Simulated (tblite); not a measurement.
# C2H6AlClO (SMILES C[CH2][Al]([OH])[Cl]) at 3 levels

Aim: a comparison of 3 runs (GFN2-xTB, GFN1-xTB, IPEA1-xTB) of C2H6AlClO. 

The results are computed with tblite 0.8.0.

31 further runs of the same task are left out: 31 set aside as unsound or not needed.

## Step 1: The structure to begin with

C2H6AlClO has 11 atoms, charge 0, and is taken as a singlet. SMILES: `C[CH2][Al]([OH])[Cl]`. The C2–H10 distance was set to 1.646 Å, away from the relaxed value. At this shape a bond of the SMILES string is far longer than usual.

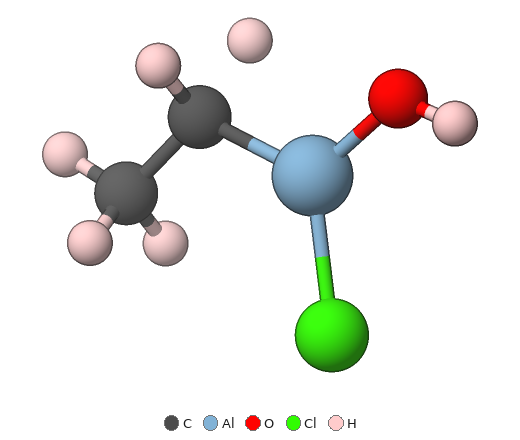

The structure, seen from a chosen angle (carbon dark grey, aluminium light blue, oxygen red, chlorine green, hydrogen pink).

## Step 2: Energy and forces at GFN2-xTB (run 1)

File job.py:

```python
# GFN2-xTB energy and gradient
import json
import numpy as np
from tblite.interface import Calculator

symbols = ["C", "C", "Al", "O", "Cl", "H", "H", "H", "H", "H", "H"]
numbers = np.array([6, 6, 13, 8, 17, 1, 1, 1, 1, 1, 1])
positions = np.array([
    [-0.371161, 0.144389, -1.766192],
    [0.265739, -0.414811, -0.495192],
    [0.841939, 0.892289, 0.818908],
    [1.567239, 0.389089, 2.259508],
    [0.587939, 2.958989, 0.500008],
    [0.313939, 0.801689, -2.306892],
    [-1.263561, 0.734989, -1.545792],
    [-0.668461, -0.653711, -2.452392],
    [1.138739, -1.032611, -0.739592],
    [-0.768200, -1.442900, 0.267700],
    [1.867739, 0.992489, 2.937308],
]) / 0.5291772

calc = Calculator("GFN2-xTB", numbers, positions, charge=0, uhf=0)
calc.set("accuracy", 0.1)
sp = calc.singlepoint()

print(f"total energy: {sp.get('energy'):.8f} Eh")
eps = np.atleast_2d(sp.get("orbital-energies")) * 27.211386
occ = np.atleast_2d(sp.get("orbital-occupations"))
filled = occ.sum(axis=0) if eps.shape[0] == 1 else occ[0]
homo = np.nonzero(filled > 0.5)[0].max()
print(f"HOMO {eps[0, homo]:.4f} eV")
if homo + 1 < eps.shape[1]:
    print(f"LUMO {eps[0, homo + 1]:.4f} eV, gap {eps[0, homo + 1] - eps[0, homo]:.4f} eV")
mu = sp.get("dipole") * 2.541746
print(f"dipole: {np.linalg.norm(mu):.4f} D, components " + " ".join(f"{c:.4f}" for c in mu))
q = sp.get("charges")
g = sp.get("gradient")
print("atom     charge      dE/dx        dE/dy        dE/dz   (Eh/bohr)")
for i, s in enumerate(symbols):
    print(f"{s:<2}{i + 1:<3} {q[i]:9.4f} {g[i, 0]:12.7f} {g[i, 1]:12.7f} {g[i, 2]:12.7f}")
print(f"gradient norm {np.linalg.norm(g):.6f} Eh/bohr")
out = {k: np.asarray(sp.get(k)).tolist() for k in ("energy", "gradient", "charges", "dipole", "orbital-energies", "orbital-occupations")}
out.update(symbols=symbols, positions=(positions * 0.529177210903).tolist())
json.dump(out, open("results.json", "w"))
```

The run is started by

```console
python job.py
```

The program printed:

```text
------------------------------------------------------------
  cycle        total energy    energy error   density error
------------------------------------------------------------
      1     -16.85129445554  -1.6980646E+01   3.7515728E-01
      2     -17.05724244946  -2.0594799E-01   3.0959497E-01
      3     -17.05565034638   1.5921031E-03   1.3298388E-01
      4     -17.05336056806   2.2897783E-03   8.6416788E-02
      5     -17.07888498901  -2.5524421E-02   2.7693563E-02
      6     -17.07861416894   2.7082007E-04   1.3666399E-02
[... 10 lines of this table left out ...]
     17     -17.07903971460  -4.6433968E-12   2.0431488E-06
     18     -17.07903971461  -8.9031005E-12   6.4318902E-07
------------------------------------------------------------

 total:                                   0.015 sec
total energy: -17.07903971 Eh
HOMO -10.6466 eV
LUMO -6.8023 eV, gap 3.8443 eV
dipole: 0.8122 D, components 0.3330 -0.5412 -0.5058
atom     charge      dE/dx        dE/dy        dE/dz   (Eh/bohr)
C 1     -0.0992    0.0077179    0.0062430   -0.0019123
C 2     -0.0826    0.0323948    0.0339135   -0.0124922
Al3      0.3657    0.0024752   -0.0152597   -0.0154152
O 4     -0.4743    0.0034001   -0.0133537    0.0087447
Cl5     -0.2224   -0.0028358    0.0147867   -0.0026491
H 6      0.0550   -0.0020351    0.0023242   -0.0043916
H 7      0.0515   -0.0021773    0.0012980   -0.0013512
H 8      0.0449   -0.0010867   -0.0004448   -0.0012976
H 9      0.0669    0.0095111    0.0074723   -0.0013760
H 10    -0.0291   -0.0459026   -0.0435579    0.0343295
H 11     0.3236   -0.0014617    0.0065785   -0.0021888
gradient norm 0.094106 Eh/bohr
```

Run time: 0.33 s. Hardware: 1 thread of Intel Xeon at 2.50GHz (Skylake/Cascade Lake), shared host.

## Step 3: Energy and forces at GFN1-xTB (run 2)

File start.xyz:

```xyz
11
start geometry
C     -0.371161     0.144389    -1.766192
C      0.265739    -0.414811    -0.495192
Al     0.841939     0.892289     0.818908
O      1.567239     0.389089     2.259508
Cl     0.587939     2.958989     0.500008
H      0.313939     0.801689    -2.306892
H     -1.263561     0.734989    -1.545792
H     -0.668461    -0.653711    -2.452392
H      1.138739    -1.032611    -0.739592
H     -0.768200    -1.442900     0.267700
H      1.867739     0.992489     2.937308
```

File job.py:

```python
"""GFN1-xTB energy and gradient"""
import json
import numpy as np
from tblite.interface import Calculator
from tblite.interface import symbols_to_numbers

symbols = list(map(str, np.loadtxt("start.xyz", skiprows=2, usecols=0, dtype=str, ndmin=1)))
numbers = np.array(symbols_to_numbers(symbols))
positions = np.loadtxt("start.xyz", skiprows=2, usecols=(1, 2, 3), ndmin=2) / 0.529177210903

tb = Calculator("GFN1-xTB", numbers, positions, charge=0, uhf=0)
tb.set("accuracy", 0.1)
wfn = tb.singlepoint()

print(f"total energy: {wfn.get('energy') * 27.211386:.8f} eV")
eps = np.atleast_2d(wfn.get("orbital-energies")) * 27.211386
occ = np.atleast_2d(wfn.get("orbital-occupations"))
filled = occ.sum(axis=0) if eps.shape[0] == 1 else occ[0]
homo = np.nonzero(filled > 0.5)[0].max()
print(f"HOMO {eps[0, homo]:.4f} eV")
if homo + 1 < eps.shape[1]:
    print(f"LUMO {eps[0, homo + 1]:.4f} eV, gap {eps[0, homo + 1] - eps[0, homo]:.4f} eV")
mu = wfn.get("dipole") * 2.541746
print(f"|mu|: {np.linalg.norm(mu):.4f} D, components " + " ".join(f"{c:.4f}" for c in mu))
q = wfn.get("charges")
g = wfn.get("gradient")
print("atom     charge      dE/dx        dE/dy        dE/dz   (Eh/bohr)")
for i, s in enumerate(symbols):
    print(f"{s:<2}{i + 1:<3} {q[i]:9.4f} {g[i, 0]:12.7f} {g[i, 1]:12.7f} {g[i, 2]:12.7f}")
print(f"gradient norm {np.linalg.norm(g):.6f} Eh/bohr")
out = {k: np.asarray(wfn.get(k)).tolist() for k in ("energy", "gradient", "charges", "dipole", "orbital-energies", "orbital-occupations")}
out.update(symbols=symbols, positions=(positions * 0.529177210903).tolist())
json.dump(out, open("results.json", "w"))
```

The run is started by

```console
python job.py
```

The program printed:

```text
------------------------------------------------------------
  cycle        total energy    energy error   density error
------------------------------------------------------------
      1     -17.65813539735  -1.7778715E+01   5.6272591E-01
      2     -17.75953964172  -1.0140424E-01   3.1246892E-01
      3     -17.75694284648   2.5967952E-03   7.4646747E-02
      4     -17.76353475183  -6.5919054E-03   4.6946048E-02
      5     -17.76619193673  -2.6571849E-03   6.8151489E-03
      6     -17.76622719766  -3.5260932E-05   6.3360766E-03
      7     -17.76634015586  -1.1295820E-04   4.2966528E-04
      8     -17.76634049090  -3.3504538E-07   4.5305852E-05
      9     -17.76634048920   1.7022295E-09   3.6635016E-05
     10     -17.76634049220  -2.9957157E-09   7.5269824E-06
     11     -17.76634049234  -1.4159340E-10   1.5877745E-06
------------------------------------------------------------

 total:                                   0.026 sec
total energy: -483.44674894 eV
HOMO -11.8497 eV
LUMO -6.9632 eV, gap 4.8865 eV
|mu|: 1.3808 D, components 0.3853 -1.1417 -0.6743
atom     charge      dE/dx        dE/dy        dE/dz   (Eh/bohr)
C 1     -0.0699    0.0062806    0.0060261   -0.0030375
C 2     -0.0710    0.0370806    0.0355319   -0.0255022
Al3      0.4457    0.0062642    0.0031287    0.0032150
O 4     -0.6079    0.0004685   -0.0040837    0.0006686
Cl5     -0.2250   -0.0005390   -0.0014107   -0.0015238
H 6      0.0447   -0.0033161    0.0010717   -0.0025099
H 7      0.0389    0.0007342    0.0000594   -0.0011911
H 8      0.0337   -0.0009907    0.0007447   -0.0013364
H 9      0.0495    0.0060334    0.0056482   -0.0010035
H 10     0.0045   -0.0493948   -0.0489843    0.0371147
H 11     0.3568   -0.0026209    0.0022681   -0.0048938
gradient norm 0.098995 Eh/bohr
```

It took 0.36 s on 1 thread of Intel Xeon at 2.50GHz (Skylake/Cascade Lake), shared host.

## Step 4: Energy and gradient at IPEA1-xTB (run 3)

File xtb_job.py:

```python
import json
import numpy as np
from tblite.interface import Calculator

symbols = ["C", "C", "Al", "O", "Cl", "H", "H", "H", "H", "H", "H"]
numbers = np.array([6, 6, 13, 8, 17, 1, 1, 1, 1, 1, 1])
positions = np.array([  # bohr
    [-0.701393, 0.272856, -3.337619],
    [0.502174, -0.783879, -0.935777],
    [1.591034, 1.686182, 1.547512],
    [2.961652, 0.735272, 4.269851],
    [1.111044, 5.591679, 0.944878],
    [0.593259, 1.514973, -4.359394],
    [-2.387784, 1.388928, -2.921124],
    [-1.263208, -1.235335, -4.634349],
    [2.151905, -1.951352, -1.397626],
    [-1.451688, -2.726686, 0.505880],
    [3.529515, 1.875532, 5.550708],
])

xtb = Calculator("IPEA1-xTB", numbers, positions, charge=0, uhf=0)
xtb.set("accuracy", 0.1)
xtb.add("spin-polarization", 1.0)
res = xtb.singlepoint()

print(f"Total energy: {res.get('energy') * 2625.4996:.8f} kJ/mol")
eps = np.atleast_2d(res.get("orbital-energies")) * 27.211386
occ = np.atleast_2d(res.get("orbital-occupations"))
filled = occ.sum(axis=0) if eps.shape[0] == 1 else occ[0]
homo = np.nonzero(filled > 0.5)[0].max()
print("  MO   occupation   energy/eV")
for i in range(max(0, homo - 4), min(eps.shape[1], homo + 5)):
    print(f"{i + 1:4d} {filled[i]:10.4f} {eps[0, i]:12.4f}")
mu = res.get("dipole") * 2.541746
print(f"dipole: {np.linalg.norm(mu):.4f} D, components " + " ".join(f"{c:.4f}" for c in mu))
q = res.get("charges")
g = res.get("gradient")
print("atom     charge      dE/dx        dE/dy        dE/dz   (Eh/bohr)")
for i, s in enumerate(symbols):
    print(f"{s:<2}{i + 1:<3} {q[i]:9.4f} {g[i, 0]:12.7f} {g[i, 1]:12.7f} {g[i, 2]:12.7f}")
print(f"gradient norm {np.linalg.norm(g):.6f} Eh/bohr")
out = {k: np.asarray(res.get(k)).tolist() for k in ("energy", "gradient", "charges", "dipole", "orbital-energies", "orbital-occupations")}
out.update(symbols=symbols, positions=(positions * 0.529177210903).tolist())
json.dump(out, open("results.json", "w"))
```

The run is started by

```console
python xtb_job.py
```

The program printed:

```text
------------------------------------------------------------
  cycle        total energy    energy error   density error
------------------------------------------------------------
      1     -18.49678810574  -1.8660443E+01   3.4954047E-01
      2     -18.66502810608  -1.6824000E-01   1.8949970E-01
      3     -18.63851437289   2.6513733E-02   8.6721022E-02
      4     -18.67111215595  -3.2597783E-02   3.6542812E-02
      5     -18.68440166250  -1.3289507E-02   4.5982846E-03
      6     -18.68453286582  -1.3120332E-04   2.7350929E-03
      7     -18.68462151171  -8.8645896E-05   1.0817314E-03
      8     -18.68463391394  -1.2402232E-05   3.0635412E-04
      9     -18.68463518007  -1.2661318E-06   7.4804249E-05
     10     -18.68463520497  -2.4891886E-08   1.6382772E-05
     11     -18.68463520580  -8.3414164E-10   5.1268512E-06
     12     -18.68463520600  -2.0060043E-10   5.7301468E-07
------------------------------------------------------------

 total:                                   0.038 sec
Total energy: -49056.50225950 kJ/mol
  MO   occupation   energy/eV
  11     1.0000     -13.5229
  12     1.0000     -13.3320
  13     1.0000     -13.0699
  14     1.0000     -12.9123
  15     1.0000     -11.9345
  16     0.0000      -7.1765
  17     0.0000      -6.1781
  18     0.0000      -5.5117
  19     0.0000      -3.3242
dipole: 2.2854 D, components 0.6088 -1.9919 -0.9406
atom     charge      dE/dx        dE/dy        dE/dz   (Eh/bohr)
C 1     -0.0558    0.0088610    0.0115357   -0.0060907
C 2     -0.0400    0.0447272    0.0391919   -0.0344534
Al3      0.2822    0.0035521   -0.0008638   -0.0063017
O 4     -0.3833    0.0081684   -0.0058986    0.0163087
Cl5     -0.2009   -0.0011166    0.0094185   -0.0018114
H 6      0.0492   -0.0051831    0.0006241   -0.0023511
H 7      0.0318    0.0016833   -0.0003113   -0.0012329
H 8      0.0256   -0.0013055    0.0001880   -0.0016991
H 9      0.0466    0.0098038    0.0088476   -0.0006363
H 10     0.0146   -0.0635614   -0.0624587    0.0494076
H 11     0.2299   -0.0056293   -0.0002734   -0.0111397
gradient norm 0.127439 Eh/bohr
```

Wall time 0.36 s (1 thread of Intel Xeon at 2.50GHz (Skylake/Cascade Lake), shared host).

## Step 5: The series

```
run      level  spin polarization  energy (Eh)  dipole moment (D)  HOMO energy (eV)  LUMO energy (eV)  wall time
  1   GFN2-xTB                  –   -17.079040               0.81            -10.65             -6.80     0.33 s
  2   GFN1-xTB                  –   -17.766340               1.38            -11.85             -6.96     0.36 s
  3  IPEA1-xTB                  1   -18.684635               2.29            -11.93             -7.18     0.36 s
```

## Step 6: Outcome

| quantity | value |
| --- | --- |
| run 3: total energy | -18.68464 Eh |
| run 3: dipole moment | 2.29 D |
| run 3: HOMO energy | -11.93 eV |
| run 3: LUMO energy | -7.18 eV |
| run 3: HOMO–LUMO gap | 4.76 eV |
| run 3: largest force on an atom | 5.240 eV/Å |

**Reading.** The dipole moment (its size) runs from 0.81 D (GFN2-xTB) to 2.29 D (IPEA1-xTB). The HOMO–LUMO gap runs from 3.84 eV (GFN2-xTB) to 4.89 eV (GFN1-xTB). Force-field and semi-empirical energies have zeros of their own, so their totals don't compare. All runs together took 1.1 s, the longest 0.36 s.
